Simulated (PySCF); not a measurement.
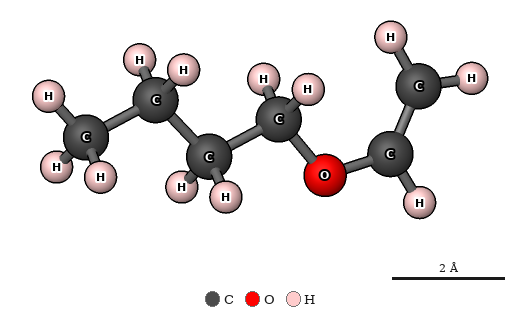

C₆H₁₂O, before the relaxation. The picture is a ball-and-stick view, seen at a tilt.

The start comes from GFN2-xTB.

These are results of PBE0-D3(BJ)/def2-SVP geometry optimisation, gas phase (PySCF), not measurements.

```xyz
19

C     3.5128    0.0879   -0.1807
C     2.8634   -0.8391    0.5063
O     1.5332   -0.9737    0.7007
C     0.6806   -0.0152    0.1055
C    -0.7572   -0.3714    0.4641
C    -1.7528    0.6145   -0.1398
C    -3.1894    0.2543    0.2176
H     3.0245    0.8934   -0.6982
H     4.5840    0.0575   -0.2419
H     3.3833   -1.6393    1.0171
H     0.8146   -0.0215   -0.9854
H     0.9290    0.9887    0.4774
H    -0.9661   -1.3803    0.1043
H    -0.8530   -0.3800    1.5511
H    -1.5302    1.6205    0.2228
H    -1.6403    0.6212   -1.2261
H    -3.8818    0.9685   -0.2219
H    -3.4374   -0.7378   -0.1526
H    -3.3271    0.2612    1.2964
```

Where does the relaxation end?

Answer. H8 moves most after the best rigid fit: 0.040 Å. By element the largest moves are H 0.040 Å, C 0.020 Å, O 0.012 Å. Among the contacts that change: C1–H8 1.075 → 1.091 Å, C1–C2 1.324 → 1.338 Å, C4–C5 1.524 → 1.511 Å, C2–H10 1.082 → 1.095 Å. Over 5 geometry steps the energy falls by 5.26 kJ/mol. The run took 59 s on 1 thread of Arm Neoverse V1, with other jobs on the host.

The structure at the end:

```xyz
19

C     3.4984    0.1022   -0.1831
C     2.8556   -0.8457    0.5096
O     1.5356   -0.9848    0.6974
C     0.6847   -0.0299    0.1096
C    -0.7449   -0.3721    0.4605
C    -1.7497    0.6034   -0.1352
C    -3.1898    0.2649    0.2146
H     2.9915    0.9154   -0.7043
H     4.5868    0.0670   -0.2349
H     3.3978   -1.6479    1.0199
H     0.8300   -0.0237   -0.9881
H     0.9473    0.9819    0.4751
H    -0.9576   -1.3971    0.1122
H    -0.8420   -0.3942    1.5593
H    -1.5164    1.6261    0.2106
H    -1.6314    0.6254   -1.2331
H    -3.8944    0.9838   -0.2298
H    -3.4635   -0.7385   -0.1488
H    -3.3481    0.2733    1.3049
```
